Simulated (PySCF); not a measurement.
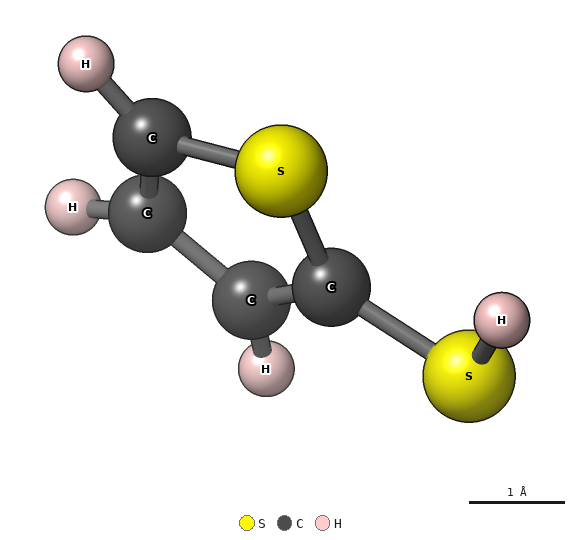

This is the input geometry for a relaxation of C$_{4}$H$_{4}$S$_{2}$. The picture is a ball-and-stick view, seen from a free direction.

The start comes from MMFF94s.

Computed with PBE0-D3(BJ)/def2-SVP geometry optimisation, gas phase in PySCF.

```xyz
10

S     2.6880   -0.0763   -0.1260
C     0.9426    0.0395   -0.0377
C     0.0583   -1.0146   -0.1021
C    -1.2983   -0.5848   -0.0001
C    -1.3958    0.7823    0.1383
S     0.1407    1.5362    0.1444
H     2.9506    1.2334   -0.0092
H     0.3642   -2.0476   -0.2168
H    -2.1565   -1.2451   -0.0270
H    -2.2938    1.3770    0.2362
```

> Predict the outcome.

The largest move after the best rigid fit is that of H7, 0.97 Å. Largest moves by element: H 0.97 Å, S 0.56 Å, C 0.26 Å. Near-neighbour distances that change, for instance: C2–S6 1.708 → 1.732 Å, S1–H7 1.341 → 1.354 Å, C3–H8 1.083 → 1.091 Å, C3–C4 1.427 → 1.421 Å. Among other motions, torsion angles change about S1–C2 by about 75°. The energy falls by 0.079 eV in 15 geometry steps. The largest force component goes from 0.69 to 0.014 eV/Å.

Final geometry:

```xyz
10

S     2.6350    0.2213   -0.5960
C     0.9136    0.1984   -0.2456
C     0.1058   -0.9073   -0.1185
C    -1.2609   -0.5720    0.0774
C    -1.4714    0.7834    0.0933
S    -0.0159    1.6569   -0.1447
H     3.0667    0.5350    0.6486
H     0.4985   -1.9237   -0.1619
H    -2.0585   -1.3045    0.2084
H    -2.4129    1.3124    0.2389
```

The end point in the same view:

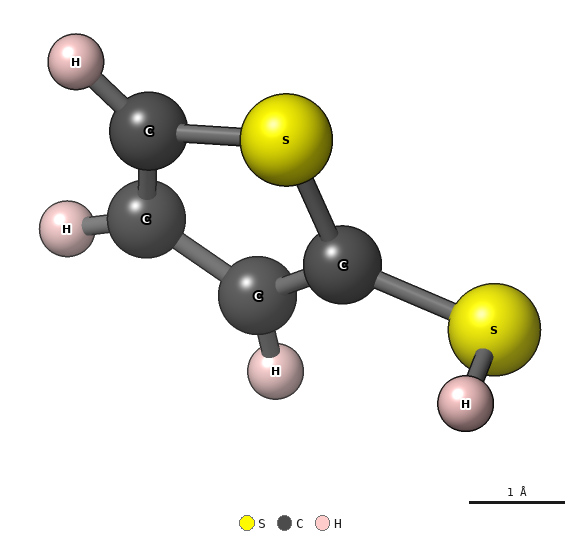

Run time: the PBE0-D3(BJ)/def2-SVP geometry optimisation behind this (10 atoms in its input) took 1.8 min of wall time on one thread (processor not recorded).
